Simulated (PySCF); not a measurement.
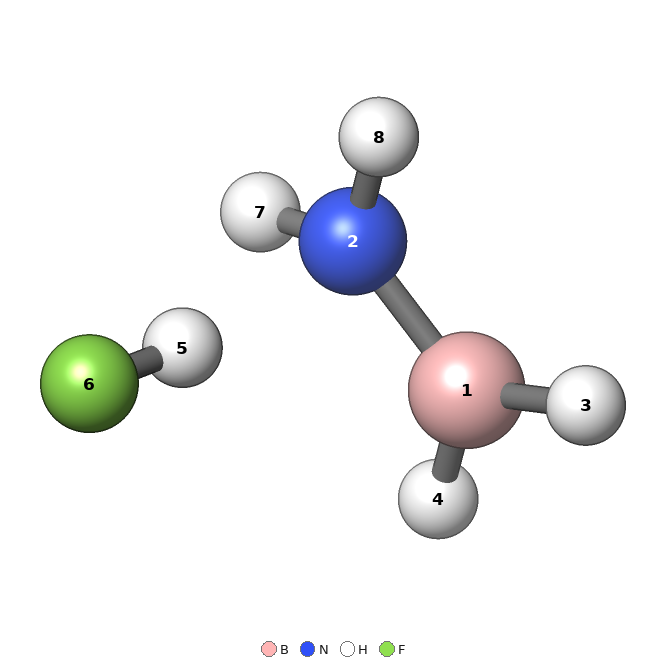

Computed geometry: PBE0-D4/def2-TZVP optimisation. No frequency run is at hand to confirm it as a minimum.

Q: What is the geometry at B1?

A: B1 has 3 neighbours (N2 at 1.40, H3 at 1.19, H4 at 1.19 Å); the arrangement is trigonal planar.

A run of the PBE0-D4/def2-TZVP calculation behind this (8 atoms in its input) took 2.6 min on 4 threads of Arm Neoverse V1. The host was shared with other jobs, which can slow a run.
